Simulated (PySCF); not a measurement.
C₅H₅F₂O (doublet)

```xyz
13

C    -2.3239   -0.0541    0.1304
C    -1.0349    0.4721   -0.4423
O    -0.9777    1.3253   -1.3120
C     0.1777   -0.1080    0.1085
F     0.0385   -1.0447    1.0660
C     1.4644    0.2454   -0.2982
C     2.5970   -0.2982    0.2118
F     3.7932    0.0842   -0.2209
H    -2.3510    0.1234    1.2039
H    -3.1660    0.4386   -0.3462
H    -2.3869   -1.1289   -0.0306
H     1.5210    1.0009   -1.0687
H     2.6441   -1.0556    0.9805
```

Geometry: GFN2-xTB.

These are results of UKS B3LYP, pcH-1 on C F H O, non-relativistic, mean-field spin-orbit, GIAO (PySCF), not measurements.

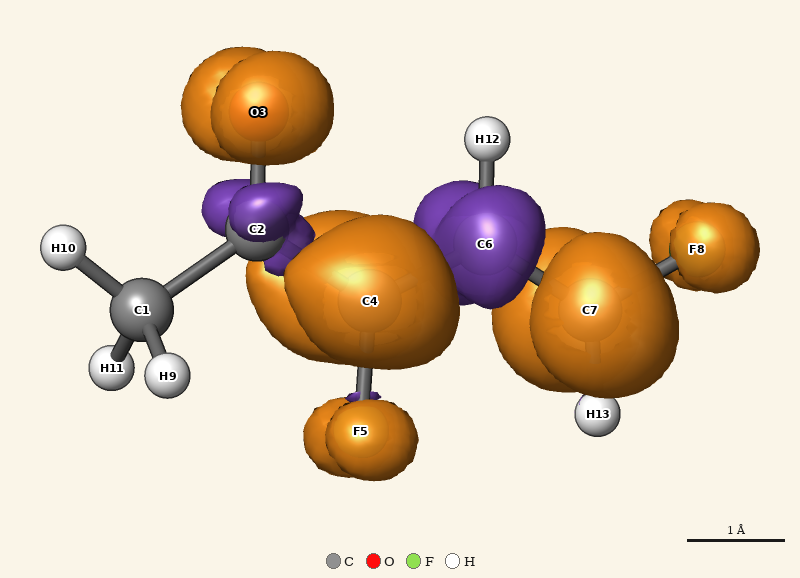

Figure 1. Isosurfaces of the spin density (α minus β) at +0.02 (orange) and −0.02 e/Å³ (purple), seen at a tilt.

Which atoms carry the spin?

Answer. The unpaired spin (1 electron) lies mostly on C4 (about 0.4), C7 (about 0.3), O3 (about 0.2) and F8 (about 0.1), in electrons by Hirshfeld's partition.

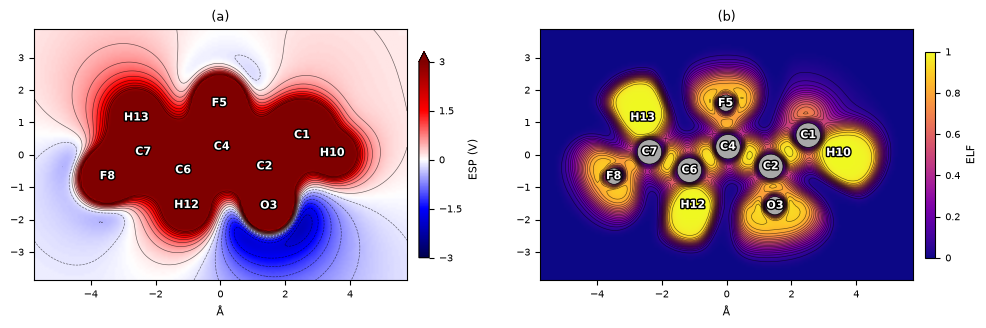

Figure 2. (a) molecular electrostatic potential; (b) ELF on the plane of atoms C1, C2 and C4. Grey discs cover the atomic cores in the ELF map.

What do the fields say about this system?

Answer. Atoms in the plane: C, O, F and H. C–O (1.22 Å): the ELF peaks at about 0.85 between the atoms: a multiple bond. C–F (1.33 Å): the ELF peaks at about 0.85 between the atoms: a polar covalent bond. C–C (1.36 Å): the ELF peaks at about 0.95 between the atoms (a covalent bond). C–H (1.08 Å): the ELF climbs to about 1 towards the hydrogen, as it does in any bond to H (a covalent bond by its length). C–C (1.45 Å): the ELF peaks at about 0.95 between the atoms (localised, covalent bonding). The ELF also peaks beside O3, F8 and F5, away from the bonds: non-bonding electrons, paired or unpaired. In this plane, outside the dense part of the molecule, the potential is most negative (−2.1 V) near O3.

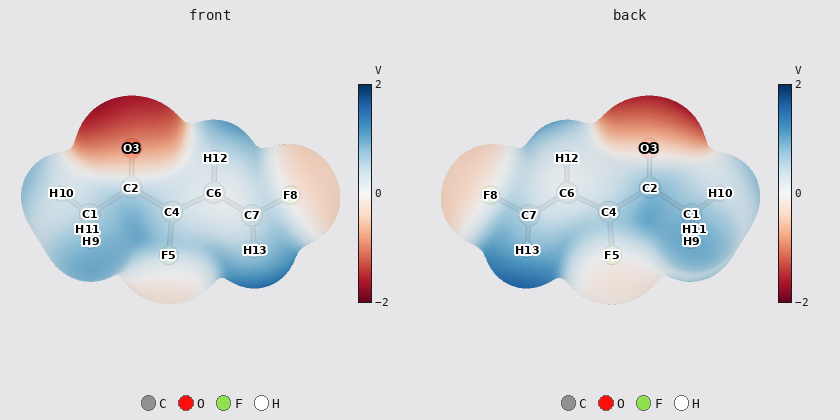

Figure 3. The electrostatic potential painted on the density surface at 0.002 e/bohr³, seen from the front and from behind; red is negative and blue positive.

Which sites attract a positive test charge, and which a negative one?

Answer. A positive charge is drawn to the negative regions and a negative charge to the positive ones. The most negative region (about −1.6 V) lies over O3, the most positive (about +1.5 V) over H13. O3 is a likely acceptor of a hydrogen bond.

The PySCF run behind this (13 atoms in its input) took 56 s (wall time) on one thread of Arm Neoverse V2, with a peak memory of 0.9 GiB. The host was shared with other jobs.
